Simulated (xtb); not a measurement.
# Single-point calculation of Ge2BH6O

The run: single-point calculation of Ge2BH6O, multiplicity 2. Method and program: GFN2-xTB (xtb 6.7.1).

The run did not end well. The geometry comes from this level: GFN2-xTB.

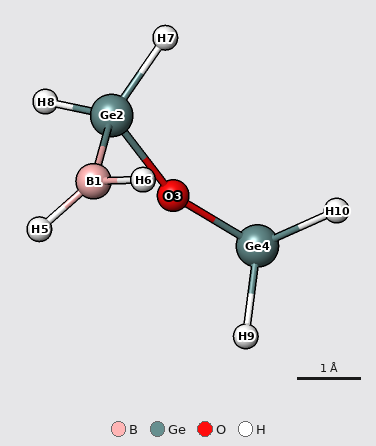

Fig. 1: The structure as given in the input (ball-and-stick view, seen at a tilt; atoms are numbered from 1 in the order of the input). Sticks mark near contacts. Bond lengths as drawn: B–Ge 2.00 Å, B–H 1.17 Å, Ge–H 1.52 to 1.61 Å and Ge–O 1.74 to 1.78 Å.

**What the run reported**

```json
{"quantity": "outcome", "value": "not converged"}
{"quantity": "electrons treated", "value": "23"}
{"quantity": "basis functions", "value": "34"}
{"quantity": "hardware", "value": "1 thread of Intel Xeon @ 2.70GHz, 189 GiB of memory available, shared host"}
{"quantity": "peak memory", "value": "0.071 GiB"}
```

**What went wrong**

Settings chosen away from the usual ones: method = gfn2-xtb; task = energy; x = {"max_iter": 5}. The run did not converge. Its last values are not results. The record of the run, not the program, notes: no spin polarisation: high-spin states lie too high.

**The input (input.xyz)**
```
10
BGe2H6O
B     -1.293990     1.217440    -0.690330
Ge     0.584280     0.629930    -1.047730
O      0.440050    -0.771940     0.046540
Ge     0.762690    -1.867390     1.365320
H     -2.172140     0.761410    -1.306180
H     -1.529940     1.878270     0.240350
H      1.819030     1.376730    -0.565870
H      1.034930    -0.025070    -2.341680
H     -0.746170    -2.312050     1.697860
H      1.101260    -0.887320     2.601710
```

**File input.inp**
```
$chrg 0
$spin 1
$scc
   maxiterations=5
$end
```

Launched with:
```bash
xtb --gfn 2 --input input.inp --sp -- input.xyz > input.out 2> xtb.err
```

**What the program printed**
```
* xtb version 6.7.1
   ID    Z sym.   atoms
    1    5 B      1
    2   32 Ge     2, 4
    3    8 O      3
    4    1 H      5-10

           -------------------------------------------------
          |                Calculation Setup                |
           -------------------------------------------------

          program call               : xtb --gfn 2 --input input.inp --sp -- input.xyz
          coordinate file            : input.xyz
          omp threads                :                     1

           -------------------------------------------------
          |                 G F N 2 - x T B                 |
           -------------------------------------------------

      * Hamiltonian:
        H0-scaling (s, p, d)           1.850000    2.230000    2.230000
        zeta-weighting                 0.500000
      * Dispersion:
        s8                             2.700000
        a1                             0.520000
        a2                             5.000000
        s9                             5.000000
      * Repulsion:
        kExp                           1.500000    1.000000
        rExp                           1.000000
      * Coulomb:
        alpha                          2.000000
        third order                    shell-resolved
        anisotropic                    true
        a3                             3.000000
        a5                             4.000000
        cn-shift                       1.200000
        cn-exp                         4.000000
        max-rad                        5.000000

          ...................................................
          :                      SETUP                      :
          :.................................................:
          :  # basis functions                  34          :
          :  # atomic orbitals                  32          :
          :  # shells                           16          :
          :  # electrons                        23          :
          :  max. iterations                     5          :
          :  Hamiltonian                  GFN2-xTB          :
          :  restarted?                      false          :
          :  GBSA solvation                  false          :
          :  PC potential                    false          :
          :  electronic temp.          300.0000000     K    :
          :  accuracy                    1.0000000          :
          :  -> integral cutoff          0.2500000E+02      :
          :  -> integral neglect         0.1000000E-07      :
          :  -> SCF convergence          0.1000000E-05 Eh   :
          :  -> wf. convergence          0.1000000E-03 e    :
          :  Broyden damping             0.4000000          :
          :  net charge                          0          :
          :  unpaired electrons                  1          :
          ...................................................

 iter      E             dE          RMSdq      gap      omega  full diag
   1    -11.5951890 -0.115952E+02  0.157E+01    3.73       0.0  T
   2     -9.9346295  0.166056E+01  0.160E+01    2.55       1.0  T
   3    -11.4726691 -0.153804E+01  0.992E+00    3.30       1.0  T
   4    -11.9740966 -0.501427E+00  0.820E+00    1.53       1.0  T
   5    -12.2236254 -0.249529E+00  0.470E+00    1.22       1.0  T

   *** convergence criteria cannot be satisfied within 5 iterations ***

         #    Occupation            Energy/Eh            Energy/eV
      -------------------------------------------------------------
         1        2.0000           -0.6750095             -18.3679
       ...           ...                  ...                  ...
         6        2.0000           -0.4770919             -12.9823
         7        2.0000           -0.4662946             -12.6885
         8        2.0000           -0.4485654             -12.2061
         9        2.0000           -0.4349091             -11.8345
        10        2.0000           -0.4151279             -11.2962
        11        2.0000           -0.4070499             -11.0764
        12        1.0000           -0.3434254              -9.3451 (HOMO)
        13                         -0.2986877              -8.1277 (LUMO)
        14                         -0.1633936              -4.4462
        15                         -0.1362953              -3.7088
        16                         -0.1135987              -3.0912
        17                         -0.0914006              -2.4871
       ...                                ...                  ...
        32                          1.1238604              30.5818
      -------------------------------------------------------------
                  HL-Gap            0.0447377 Eh            1.2174 eV
             Fermi-level           -0.3481471 Eh           -9.4736 eV

 SCC (total)                   0 d,  0 h,  0 min,  0.006 sec
 SCC setup                      ...        0 min,  0.000 sec (  2.569%)
 Dispersion                     ...        0 min,  0.000 sec (  1.002%)
 classical contributions        ...        0 min,  0.000 sec (  0.400%)
 integral evaluation            ...        0 min,  0.002 sec ( 27.889%)
 iterations                     ...        0 min,  0.001 sec ( 23.763%)
 molecular gradient             ...        0 min,  0.002 sec ( 40.072%)
 printout                       ...        0 min,  0.000 sec (  4.049%)

########################################################################
[ERROR] Program stopped due to fatal error
-3- Single point calculation terminated
-2- xtb_calculator_singlepoint: Electronic structure method terminated
-1- scf: Self consistent charge iterator did not converge
########################################################################
```

The xtb run behind this (10 atoms in its input) lasted 0.1 s of wall time on one thread of Intel Xeon at 2.7 GHz. The machine was shared, so the time is rough.
